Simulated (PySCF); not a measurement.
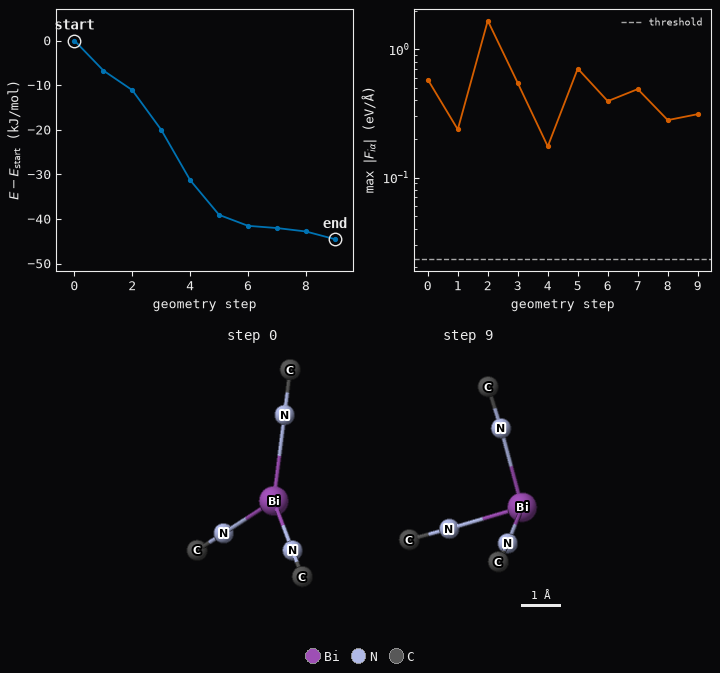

First and last geometry of a relaxation of C$_{3}$BiN$_{3}$ (charge +2), with the history of the run. Style: ball-and-stick. Shown from a free direction.

The start is a saddle point found before, displaced along its imaginary mode.

Computed with RKS BP86, Bi def2-SVP with ECP60, N def2-SVP, C def2-SVP; non-relativistic Hamiltonian with scalar-relativistic core potentials; density fitting (PySCF). (symmetry kept (C3v))

What do the curves and the structures tell?

Answer. The run was cut off at its time limit before the relaxation converged, so the last structure is only a point on the way. The atom that moves furthest after the best rigid fit is the Bi atom (0.99 Å). Largest moves by element: Bi 0.99 Å, C 0.68 Å, N 0.36 Å. Some distances before and after: Bi–N 2.283 → 2.221 Å, C–N 1.205 → 1.190 Å. Among the angles between lasting bonds that change: N–Bi–N 119.2° → 97.6°, Bi–N–C 179.9° → 177.6°. Over 9 geometry steps the energy falls by 44.5 kJ/mol. The largest force component goes from 0.58 to 0.31 eV/Å.

Timing: the PySCF run behind this (7 atoms in its input) was stopped at its time limit after 11 min of wall time on 2 threads of Intel Xeon at 2.7 GHz. The host was shared with other jobs.
